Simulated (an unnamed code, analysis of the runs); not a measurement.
# Scatterers in a linear C chain, part 3 of 5

Wanted: T(E), conductance and thermopower of the chain with each of a few defects.

unnamed code; DFT PBEsol, plane waves, PAW; relaxation of a chain's period (the session's first sound run).

So far, conductance of the lead as this run defines it (G₀): step 3 (the wire at its relaxed period) 2.00.

## 5. Transmission, 17 atoms, defect Cl placed at the side, top site

This step: DFT PBEsol, plane waves, PAW; transmission of a junction in a chain (unnamed code).

The cell is now read as a scatterer between two semi-infinite leads, named by two sites one period apart. The scattering states in its self-consistent potential are matched to the leads' states at each energy. One point across is taken, as for a wire in vacuum.

Contents of input.yaml:

```yaml
crystal:
  lattice:
    - [7.5, 0.0, 0.0]
    - [0.0, 7.5, 0.0]
    - [0.0, 0.0, 20.4980740246]
  atoms:
    - { symbol: C, position: [0.5, 0.5, 0.0] }
    - { symbol: C, position: [0.5, 0.5, 0.0625] }
    - { symbol: C, position: [0.5, 0.5, 0.125] }
    - { symbol: C, position: [0.5, 0.5, 0.1875] }
    - { symbol: C, position: [0.5, 0.5030408328, 0.2511417261] }
    - { symbol: C, position: [0.5, 0.5094670183, 0.3134474919] }
    - { symbol: C, position: [0.5, 0.5269003063, 0.3772963471] }
    - { symbol: C, position: [0.5, 0.549507855, 0.4384979757] }
    - { symbol: C, position: [0.5, 0.6210627379, 0.5] }
    - { symbol: C, position: [0.5, 0.549507855, 0.5615020243] }
    - { symbol: C, position: [0.5, 0.5269003063, 0.6227036529] }
    - { symbol: C, position: [0.5, 0.5094670183, 0.6865525081] }
    - { symbol: C, position: [0.5, 0.5030408328, 0.7488582739] }
    - { symbol: C, position: [0.5, 0.5, 0.8125] }
    - { symbol: C, position: [0.5, 0.5, 0.875] }
    - { symbol: C, position: [0.5, 0.5, 0.9375] }
    - { symbol: Cl, position: [0.5, 0.8588959068, 0.5] }
kpoints:
  mp_grid: { grid: [1, 1, 6] }
scf:
  occupations: { method: fermi_dirac, width: 0.05 }
hamiltonian:
  xc: pbesol
output:
  transmission:
    e_range: [-2, 2]
    de: 0.035
    kmesh: [1, 1]
    reduced_basis: true
    leads: [[15, 0]]
  dos: { projected: true, e_range: [-4, 3] }
  write_potential: true
  write_density: true
  volumetric_format: npy
  elf: true
```

Launch:

```
$ dft run input.yaml --threads 4 --pin off --max-ram 8192MiB --backend cpu --events-out ev --progress --plain --runs-dir out
```

Numbers of over 12 decimals in the logs are rounded to 6 here.

The log of the run:

```text
[...]
Crystal: 17 atoms, lattice volume = 1153.017 Å³
Basis set: ecut = 420 eV, 22581 PW (Γ)
Bands: 53, of which v1, the nominal top of the filled ones, is band 36 counted from 1 (35 counted from 0)
Symmetry: 4 space group operations
[...]
k-points: 4 of 6
[...]
SCF iter   1: F=—  HF=-4990.066584 eV  |F-HF|=—  |Δ(HF+E_count)|=         —  Δρ=3.37e-3  dr2=9.73e-2  ethr=1.77e-3  ⟨swp⟩=13.0  Hψ=1366  notcnv=0  defer=18
[...]
SCF iter   9: F=-4990.086807 eV  HF=-4990.086807 eV  |F-HF|=2.75e-8  |Δ(HF+E_count)|=   2.27e-7  Δρ=1.98e-6  dr2=6.03e-8  ethr=1.41e-10  ⟨swp⟩=23.0  Hψ=1254  notcnv=0
SCF 1 converged in 9 iterations: F = -4990.086807 eV  dr2 = 6.03e-8
[...]
transmission: 26 of 156 steps passed
transmission: 52 of 156 steps passed
[...]
transmission: 156 of 156 steps passed
WARN: The output density's exchange-correlation potential varies sharply where the density is thin. Do not read a vacuum level from v_tot or v_xc, or from such a field of the output density. On a cell that repeats whose density bears no net charge and no dipole along the vacuum's axis use v_es (v_loc + v_h of the components); under efield.dipole_correction with no amplitude use v_es + v_field, which holds any externa [...]
SCF converged after 9 iterations
Free energy (F): -4990.086807 eV
[...]
Internal energy: -4990.015017 eV  (E = F + TS)
E sigma→0 (E₀):  -4990.050912 eV
Entropy (-TS):   -0.071790 eV (-4.223 meV/atom)
Fermi energy:    -3.700496 eV
[...]
--- Band table (eV) ---
  k-point 0: bands = [... 32 lower, -5.6145, -4.9915, -3.6841, -3.6761, -3.6026, -2.5561, -1.0803, -0.8076, ... 13 higher]
  k-point 1: bands = [... 32 lower, -5.4675, -4.9469, -4.0793, -3.6586, -3.2637, -2.4778, -1.4288, -0.9826, ... 13 higher]
  k-point 2: bands = [... 32 lower, -5.1902, -4.8604, -4.4534, -3.7643, -2.8375, -2.3115, -1.8848, -1.2451, ... 13 higher]
  k-point 3: bands = [... 32 lower, -4.9569, -4.8169, -4.7151, -3.8162, -2.5035, -2.2306, -2.2143, -1.3734, ... 13 higher]
--- Transmission ---
  basis      : 497 plane waves across, 26 finite elements along
  points     : 1, standing for a mesh of 1 x 1
  unconverged: the k-mesh may be too coarse, since an axis without vacuum has one point: set a kmesh with more there, and mesh_tolerance
[...]
crystal 0  : C1, at the sites [15, 0], period 1.2811 Å, over 8.97 Å; its Hamiltonian steps by up to 6.6 meV
[...]
filled         : 10.9 meV under the level at which it is neutral
    channels       : 2.000000e0 a spin
[...]
junction   : crystal 0 to crystal 0, 0.11 to 19.33 Å
    transmission   : 1.066333e0 a spin
    error estimate : 1.083752e-4 a spin from the reduction of the transverse basis, at the most 1.449383e-4 at -1.125000 eV
    conductance    : 1.4688e14 S/m² at 300 K (1.4688e14 on every other energy)
    error estimate : 0.0 % from the energy spacing and 0.0 % from band edges of the leads and from resonances (wavevectors taken as independent; lower de), 0.0 % from the reduction of the transverse basis, 0.0 % from the steps of its leads' Hamiltonians or their offsets (lay more layers), 0.0 % from the distance to neutral
    resistance     : 3.1786e-3 Ω µm² beyond half of each lead's own
```

Run time: 17 s. Hardware: 4 threads of Intel Xeon Platinum 8259CL at 2.50GHz (Skylake/Cascade Lake), shared host; peak memory 1.4 GiB.

This step gave:

* energy at zero smearing: -4990.0509 eV
* transmission at the energy nearest the Fermi level, one spin: 1.066
* step of the lead's Hamiltonian: 6.6 meV
* conductance of the junction: 1.066 G₀

Table of transmission, one spin by energy, zero at the Fermi level:

```csv
energy (eV),"transmission, one spin"
-2.000,0.735
-1.510,0.872
-0.985,0.966
-0.495,1.03
-0.005,1.07
0.485,1.06
1.010,1.06
1.500,1.08
```

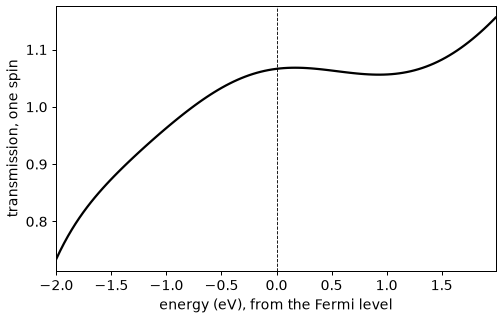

Transmission, one spin against energy.

The open channels of the lead, one spin stays at 2 for energy from -2 to 1.99 eV.

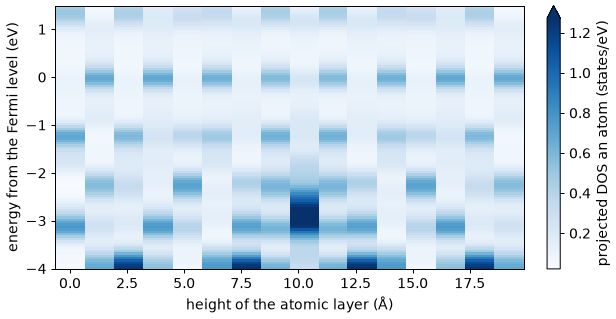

Projected DOS an atom over height of the atomic layer and energy from the Fermi level. Layers: C C C C C C C C CCl C C C C C C C (hydrogen named only where alone); broadened by a Gaussian of 0.15 eV, since few k-points sample the long cell.

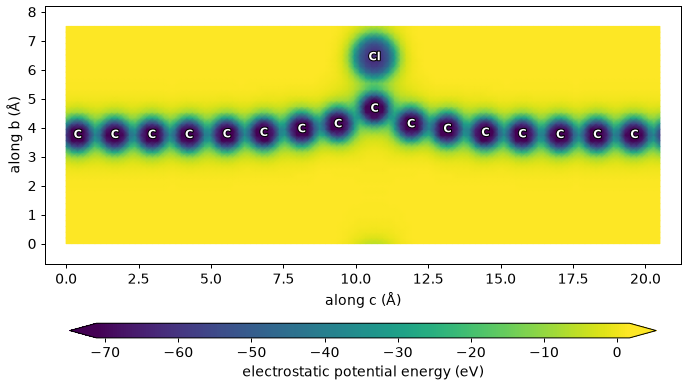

Electrostatic potential energy in the cb plane at fractional x = 0.500, with atoms of C and Cl within 0.2 Å of it. With pseudopotentials it is smooth inside the atoms' cores, unlike the true potential.

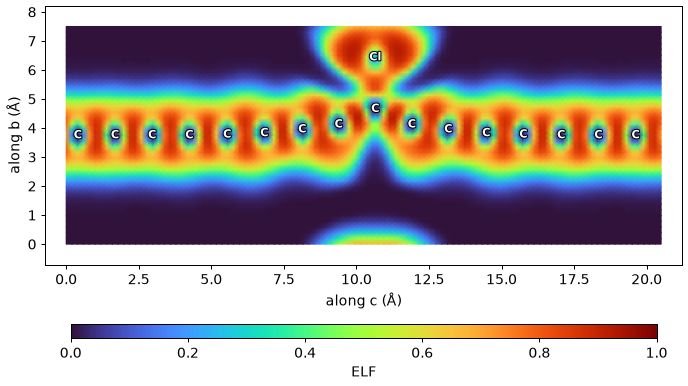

ELF in the cb plane at fractional x = 0.500, with atoms of C and Cl within 0.2 Å of it. It is the smooth field of the valence electrons, not physical close to the nuclei.

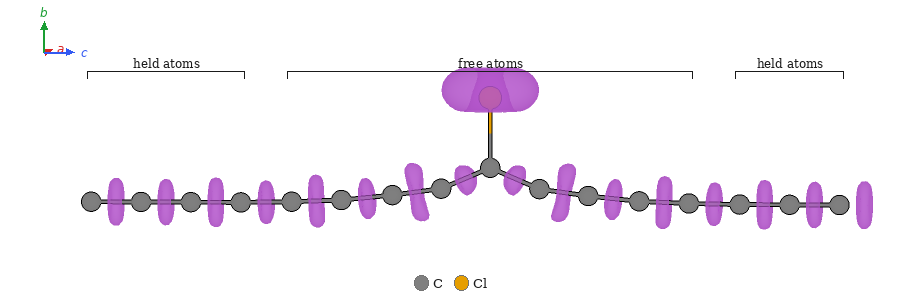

Surface of ELF = 0.84.

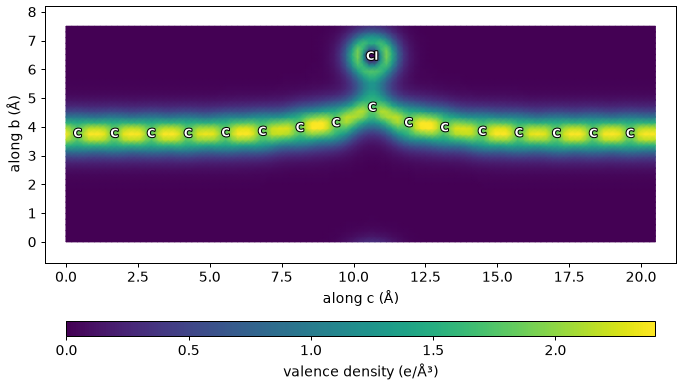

Valence density in the cb plane at fractional x = 0.500, with atoms of C and Cl within 0.2 Å of it. It is the smooth field of the valence electrons, not physical close to the nuclei.

By hand: the program gives 1.4688 × 10^14 S/m² over the cell's cross-section of 56.25 Å² = 5.625 × 10^-19 m², so one cell conducts 8.262 × 10^-5 S. Divided by G0 = 2e²/h = 7.748 × 10^-5 S this is 1.07 G0, a resistance of 12.1 kΩ.

The conductance is 1.07 G₀, with 2 channels a spin open in the lead. The lead's Hamiltonian steps by 6.6 meV, which the program lets pass, though it counts in the error estimate.

## 6. Landauer integrals, 17 atoms

This step: Landauer integrals over the computed T(E), interpolated linearly between its energies (analysis of the runs above).

Conductance and thermopower are moments of T(E) over the thermal window; sliding the window along E stands for a gate that leaves T(E) rigid.

This step gave:

```yaml
conductance_at_300_k_interpolated_from_t_e: 1.066 G₀
thermopower_at_300_k: -0.1658 μV/K
lorenz_number_over_l0: 0.9989
```

T(E) held rigid; rough near sharp steps of T(E). Conductance at 300 K against shift of the leads' level:

```
shift of the leads' level (eV)  conductance at 300 K (G₀)
                         -1.50                      0.874
                         -1.25                      0.921
                         -1.00                      0.963
                         -0.75                       1.00
                         -0.50                       1.03
                         -0.25                       1.05
                          0.00                       1.07
                          0.25                       1.07
                          0.50                       1.06
                          0.75                       1.06
                          1.00                       1.06
                          1.25                       1.06
                          1.50                       1.08
```

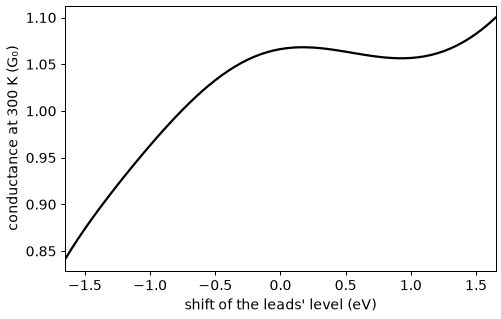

Conductance at 300 K against shift of the leads' level.

T(E) held rigid; rough near sharp steps of T(E). Table of thermopower at 300 K by shift of the leads' level:

| shift of the leads' level (eV) | thermopower at 300 K (μV/K) |
| --- | --- |
| -1.50 | -1.69 |
| -1.25 | -1.41 |
| -1.00 | -1.23 |
| -0.75 | -1.03 |
| -0.50 | -0.771 |
| -0.25 | -0.463 |
| 0.00 | -0.166 |
| 0.25 | 0.0583 |
| 0.50 | 0.159 |
| 0.75 | 0.115 |
| 1.00 | -0.0653 |
| 1.25 | -0.347 |
| 1.50 | -0.677 |

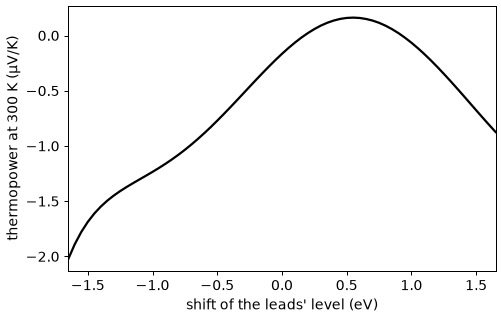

Thermopower at 300 K against shift of the leads' level.

The two levels move by half the bias each and T(E) is held rigid. Table of current from the zero-bias T(E) by bias:

| bias (V) | current from the zero-bias T(E) (μA) |
| --- | --- |
| 0.000 | 0 |
| 0.100 | 8.26 |
| 0.200 | 16.5 |
| 0.300 | 24.8 |
| 0.400 | 33.0 |
| 0.500 | 41.2 |
| 0.600 | 49.5 |
| 0.700 | 57.7 |
| 0.800 | 65.8 |
| 0.900 | 74.0 |
| 1.000 | 82.1 |
| 1.100 | 90.2 |
| 1.200 | 98.3 |
| 1.300 | 106 |
| 1.400 | 114 |
| 1.500 | 122 |
| 1.600 | 130 |
| 1.700 | 138 |
| 1.800 | 146 |
| 1.900 | 154 |
| 2.000 | 162 |

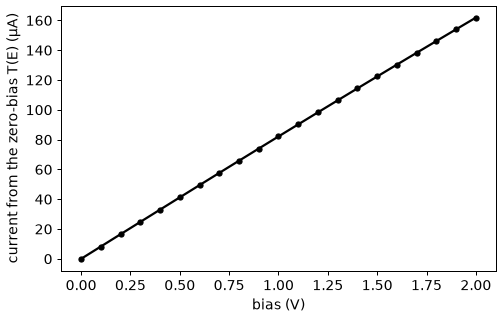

Current from the zero-bias T(E) against bias.

By hand, Mott's formula: S = −(π²k²T/3e) d ln T/dE, and π²k²T/3e = 7.33 μV/K × eV at 300 K. The computed T is 1.06 at -0.075 eV and 1.07 at +0.065 eV, so d ln T/dE ≈ 0.0233 per eV and S ≈ -0.170 μV/K, against -0.166 from the integrals.

The thermopower is -0.166 μV/K. The Lorenz ratio is 1.00, where the Wiedemann-Franz law gives 1. Moving the level by up to 0.1 eV either way gives -0.28 to -0.064 μV/K.

## 7. Transmission, 16 atoms, defect one atom moved sideways, not relaxed

This step: DFT PBEsol, plane waves, PAW; transmission of a junction in a chain (unnamed code).

System of this step: linear C chain, one atom moved sideways, not relaxed. The cell holds 16 atoms: 16 C. Cell: a = 7.500 Å, b = 7.500 Å, c = 20.498 Å, α = 90.0°, β = 90.0°, γ = 90.0°. Regions: held atoms, 8 atoms (8 C); free atoms, 8 atoms (8 C). Vacuum lies along a and b. The structure's axis is c.

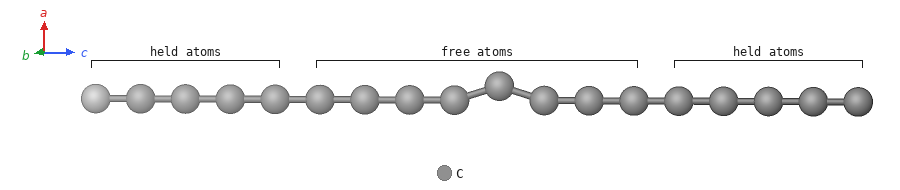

The cell of this step (carbon grey). Some periodic images of atoms are drawn too.

The transmission is computed for this geometry in the same way.

Contents of input.yaml:

```yaml
crystal:
  lattice:
    - [7.5, 0.0, 0.0]
    - [0.0, 7.5, 0.0]
    - [0.0, 0.0, 20.4980740246]
  atoms:
    - { symbol: C, position: [0.5, 0.5, 0.0] }
    - { symbol: C, position: [0.5, 0.5, 0.0625] }
    - { symbol: C, position: [0.5, 0.5, 0.125] }
    - { symbol: C, position: [0.5, 0.5, 0.1875] }
    - { symbol: C, position: [0.5, 0.5, 0.25] }
    - { symbol: C, position: [0.5, 0.5, 0.3125] }
    - { symbol: C, position: [0.5, 0.5, 0.375] }
    - { symbol: C, position: [0.5, 0.5, 0.4375] }
    - { symbol: C, position: [0.553333333, 0.5, 0.5] }
    - { symbol: C, position: [0.5, 0.5, 0.5625] }
    - { symbol: C, position: [0.5, 0.5, 0.625] }
    - { symbol: C, position: [0.5, 0.5, 0.6875] }
    - { symbol: C, position: [0.5, 0.5, 0.75] }
    - { symbol: C, position: [0.5, 0.5, 0.8125] }
    - { symbol: C, position: [0.5, 0.5, 0.875] }
    - { symbol: C, position: [0.5, 0.5, 0.9375] }
kpoints:
  mp_grid: { grid: [1, 1, 6] }
scf:
  occupations: { method: fermi_dirac, width: 0.05 }
hamiltonian:
  xc: pbesol
output:
  transmission:
    e_range: [-2, 2]
    de: 0.035
    kmesh: [1, 1]
    reduced_basis: true
    leads: [[15, 0]]
  dos: { projected: true, e_range: [-4, 3] }
  write_potential: true
  write_density: true
  volumetric_format: npy
```

The log of the run:

```text
[...]
Crystal: 16 atoms, lattice volume = 1153.017 Å³
Basis set: ecut = 420 eV, 22581 PW (Γ)
Bands: 48, of which v1, the nominal top of the filled ones, is band 32 counted from 1 (31 counted from 0)
Symmetry: 4 space group operations
[...]
k-points: 4 of 6
[...]
SCF iter   1: F=—  HF=-3928.851791 eV  |F-HF|=—  |Δ(HF+E_count)|=         —  Δρ=3.10e-3  dr2=5.90e-2  ethr=1.77e-3  ⟨swp⟩=12.8  Hψ=1332  notcnv=0  defer=21
[...]
SCF iter   7: F=-3928.878023 eV  HF=-3928.878023 eV  |F-HF|=1.24e-8  |Δ(HF+E_count)|=   1.31e-7  Δρ=8.45e-7  dr2=3.22e-8  ethr=1.56e-10  ⟨swp⟩=20.2  Hψ=1184  notcnv=0
SCF 1 converged in 7 iterations: F = -3928.878023 eV  dr2 = 3.22e-8
[...]
transmission: 26 of 156 steps passed
transmission: 52 of 156 steps passed
[...]
transmission: 156 of 156 steps passed
[...]
SCF converged after 7 iterations
Free energy (F): -3928.878023 eV
[...]
Internal energy: -3928.837557 eV  (E = F + TS)
E sigma→0 (E₀):  -3928.857790 eV
Entropy (-TS):   -0.040466 eV (-2.529 meV/atom)
Fermi energy:    -3.869147 eV
[...]
--- Band table (eV) ---
  k-point 0: bands = [... 28 lower, -6.1229, -6.0941, -3.9506, -3.8688, -3.8403, -3.8281, -1.3357, -1.0395, ... 12 higher]
  k-point 1: bands = [... 28 lower, -5.8044, -5.7813, -4.3201, -4.2568, -3.4862, -3.3961, -1.6821, -1.4979, ... 12 higher]
  k-point 2: bands = [... 28 lower, -5.4574, -5.4260, -4.7126, -4.6629, -3.0552, -2.9430, -2.1356, -1.9918, ... 12 higher]
  k-point 3: bands = [... 28 lower, -5.1219, -5.0670, -5.0635, -5.0389, -2.6854, -2.5146, -2.4961, -2.4526, ... 12 higher]
--- Transmission ---
  basis      : 497 plane waves across, 26 finite elements along
  points     : 1, standing for a mesh of 1 x 1
[...]
filled         : 0.4 meV under the level at which it is neutral
    channels       : 2.000000e0 a spin
[...]
junction   : crystal 0 to crystal 0, 0.11 to 19.33 Å
    transmission   : 1.988843e0 a spin
[...]
conductance    : 2.7395e14 S/m² at 300 K (2.7395e14 on every other energy)
[...]
resistance     : 2.0478e-5 Ω µm² beyond half of each lead's own
```

It took 16 s on 4 threads; peak memory 1.3 GiB.

This step gave:

```yaml
energy_at_zero_smearing: -3928.8578 eV
transmission_at_the_energy_nearest_the_fermi_level_one_spin: 1.989
step_of_the_lead_s_hamiltonian: 4.2 meV
conductance_of_the_junction: 1.989 G₀
```

The transmission, one spin by energy, zero at the Fermi level:

```
energy (eV)  transmission, one spin
     -2.000                    1.99
     -1.510                    1.99
     -0.985                    1.99
     -0.495                    1.99
     -0.005                    1.99
      0.485                    1.98
      1.010                    1.97
      1.500                    1.95
```

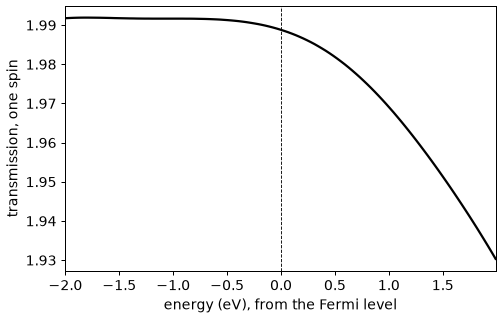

Transmission, one spin, plotted against energy.

The open channels of the lead, one spin stays at 2 for energy from -2 to 1.99 eV.

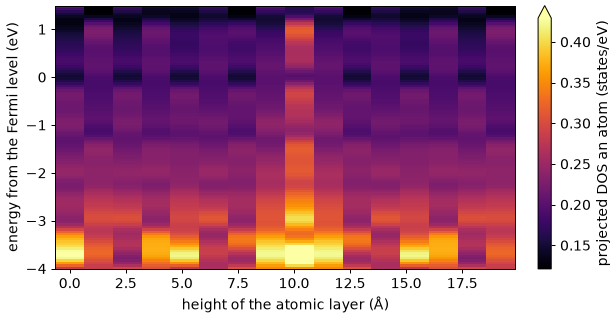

Projected DOS an atom over height of the atomic layer and energy from the Fermi level. Layers: C C C C C C C C C C C C C C C C (hydrogen named only where alone); broadened by a Gaussian of 0.15 eV, since few k-points sample the long cell.

The conductance is 1.99 G₀, with 2 channels a spin open in the lead. The lead's Hamiltonian steps by 4.2 meV, which the program lets pass, though it counts in the error estimate.

## 8. Landauer integrals, 16 atoms

This step: Landauer integrals over the computed T(E), interpolated linearly between its energies (analysis of the runs above).

Numbers from this step:

```
conductance at 300 K, interpolated from T(E) : 1.989 G₀
thermopower at 300 K                         : 0.03200 μV/K
Lorenz number over L0                        : 0.9994
```

T(E) held rigid; rough near sharp steps of T(E). Conductance at 300 K against shift of the leads' level:

```csv
shift of the leads' level (eV),conductance at 300 K (G₀)
-1.50,1.99
-1.25,1.99
-1.00,1.99
-0.75,1.99
-0.50,1.99
-0.25,1.99
0.00,1.99
0.25,1.99
0.50,1.98
0.75,1.98
1.00,1.97
1.25,1.96
1.50,1.95
```

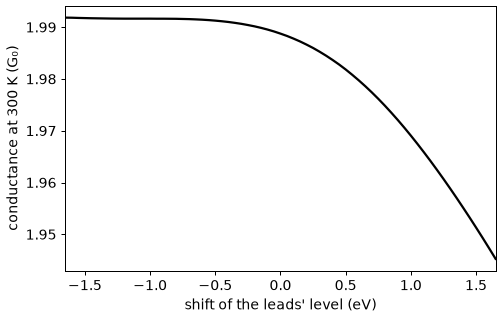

Conductance at 300 K, plotted against shift of the leads' level.

T(E) held rigid; rough near sharp steps of T(E). The thermopower at 300 K by shift of the leads' level:

```csv
shift of the leads' level (eV),thermopower at 300 K (μV/K)
-1.50,0.00219
-1.25,6.6e-4
-1.00,5.1e-5
-0.75,0.00222
-0.50,0.00795
-0.25,0.0176
0.00,0.0320
0.25,0.0505
0.50,0.0725
0.75,0.0949
1.00,0.116
1.25,0.133
1.50,0.147
```

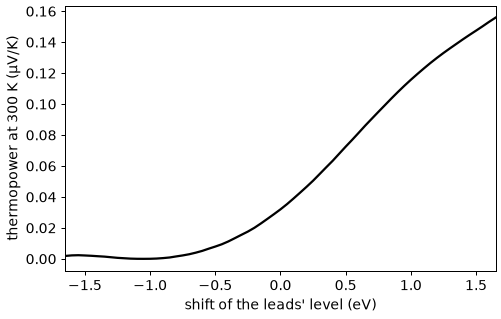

Thermopower at 300 K, plotted against shift of the leads' level.

The two levels move by half the bias each and T(E) is held rigid. Table of current from the zero-bias T(E) by bias:

| bias (V) | current from the zero-bias T(E) (μA) |
| --- | --- |
| 0.000 | 0 |
| 0.100 | 15.4 |
| 0.200 | 30.8 |
| 0.300 | 46.2 |
| 0.400 | 61.6 |
| 0.500 | 77.0 |
| 0.600 | 92.4 |
| 0.700 | 108 |
| 0.800 | 123 |
| 0.900 | 139 |
| 1.000 | 154 |
| 1.100 | 169 |
| 1.200 | 185 |
| 1.300 | 200 |
| 1.400 | 216 |
| 1.500 | 231 |
| 1.600 | 246 |
| 1.700 | 262 |
| 1.800 | 277 |
| 1.900 | 292 |
| 2.000 | 308 |

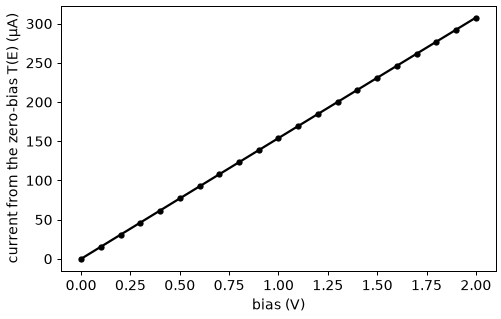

Current from the zero-bias T(E), plotted against bias.

The thermopower is 0.0320 μV/K. The Lorenz ratio is 1.00, where the Wiedemann-Franz law gives 1. Moving the level by up to 0.1 eV either way gives 0.026 to 0.039 μV/K.

[end of part 3 of 5]

[Logs are printed without paths, hosts, clocks, repeated set-up lines and the standing remarks that a program may print on its own settings, such as how far it seeks lower states.]

[Hosts, paths, dates, database ids (printed as entryN), source tags and the programs' standing remarks are cut or masked in the printed files.]
